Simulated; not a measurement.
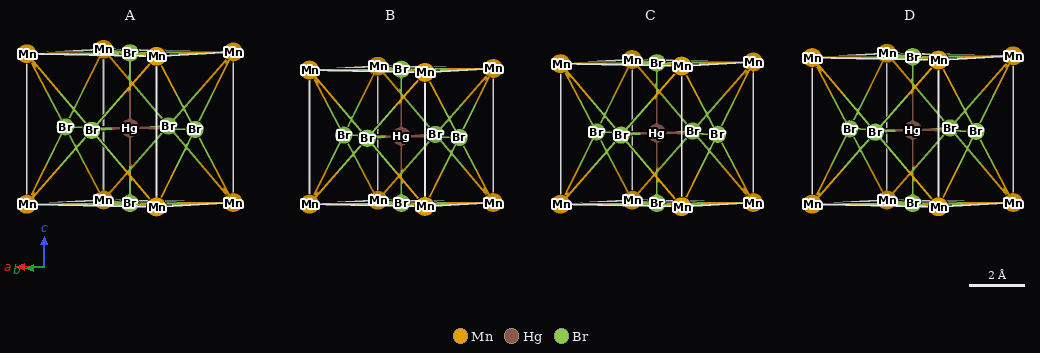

4 geometries from one relaxation of a crystal of MnHgBr3 (built on the cubic perovskite type) (coarse preliminary run), in shuffled order. The picture is a ball-and-stick view of the cell of the calculation, seen from a free direction.

Case: cubic perovskite type (Pm-3m, No. 221).

These are results of DFT PBE, scalar-relativistic, plane waves, PAW, not measurements. Settings: plane-wave cutoff 420 eV; k-point mesh 4 × 4 × 4; occupations gaussian; smearing width 0.1 eV; collinear spin; cell and atoms relaxed; force threshold 0.04 eV/Å; at most 70 steps.

### Put them in the order of the run, from the start to the converged end.

B, C, D, A. They are steps 0, 1, 2, 7, at +486 meV per atom, +154 meV per atom, +23.7 meV per atom relative to the last. Over 5 accepted moves (7 points after the start) the energy falls by 486 meV per atom. All forces vanish by symmetry, so only the cell relaxes. Pressure: 20.94 GPa at the start and 0.10 GPa at the end. The SCF was repeated twice at an unchanged geometry on a basis and grid sized afresh for the cell, which shifted the energy by 7.8 meV per atom at most. No atom moves by more than 0.005 Å relative to the cell. Cell: a = b = c 4.938 → 5.549 Å (+12.4 %). Volume +41.9 %. Some distances before and after: Br–Mn 3.492 → 3.924 Å, Br–Hg 2.469 → 2.775 Å. The space group stays Pm-3m (No. 221). The run took 64 s on 1 thread of AMD EPYC 7R43 64-Core Processor (Zen 3), on a shared host, peak memory 0.55 GiB.
